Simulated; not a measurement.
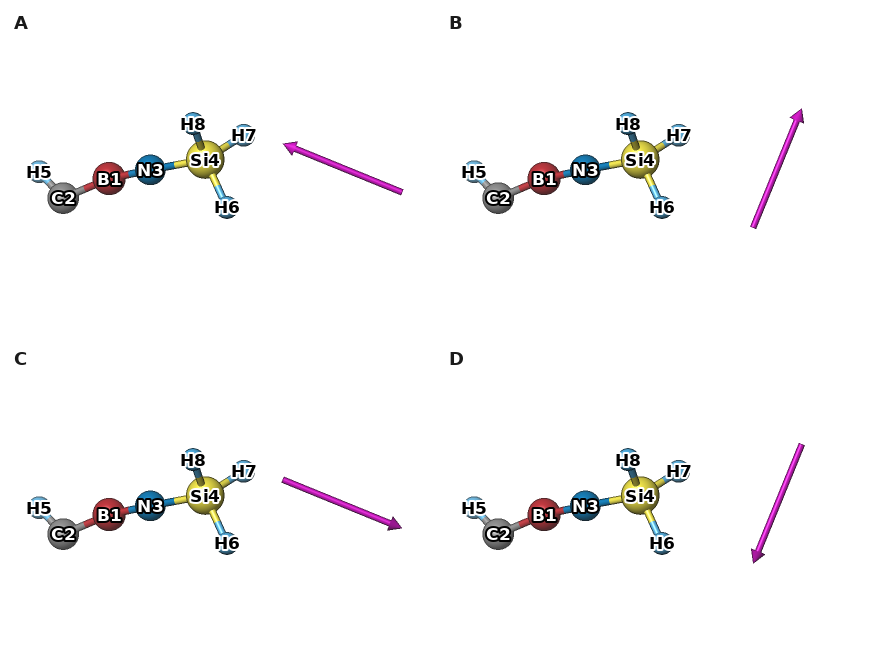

The same molecule four times, each with an arrow. The geometry was computed by an optimisation with PBE-D4/def2-SVP. No frequency run is at hand to confirm it as a minimum. Method: RKS PBE-D4/def2-SVP.

Question: Which arrow points along the dipole moment, from the negative to the positive end?

Answer: B. The dipole moment is 1.54 D; it points from the side of C2 to the side of H7 (the outermost atoms at the two ends).

The run behind this (8 atoms in its input) took 30 s of wall time on 2 threads of Arm Neoverse V1. The host was shared, so the time is rough. The program was a development build.
